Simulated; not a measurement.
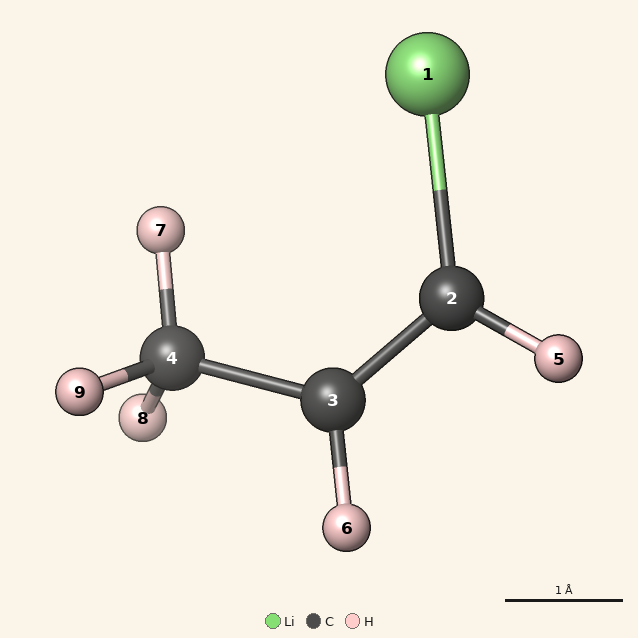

Orthographic view. Atoms fade into the background with distance from the viewer. Computed geometry: PBE-D4/def2-SVP optimisation. No frequency run is at hand to confirm it as a minimum.

Write a Z-matrix (Å, degrees) in the order of the atom numbers, with these reference atoms: 2 to 1; 3 to 2, 1; 4 to 3, 2, 1; 5 to 2, 3, 4; 6 to 3, 2, 5; 7 to 4, 3, 6; 8 to 4, 7, 3; 9 to 4, 8, 7.

```
Li 
C    1   1.960
C    2   1.359   1   121.7
C    3   1.509   2   125.7   1     0.0
H    2   1.115   3   111.7   4   180.0
H    3   1.117   2   121.8   5     0.0
H    4   1.115   3   111.6   6   180.0
H    4   1.114   7   107.2   3  -123.4
H    4   1.114   8   105.8   7   114.1
```

Timing: the calculation behind this (9 atoms in its input) needed 12 s (wall time) on 2 threads of Intel Xeon Platinum 8259CL. The host was shared, and the program was a development build.
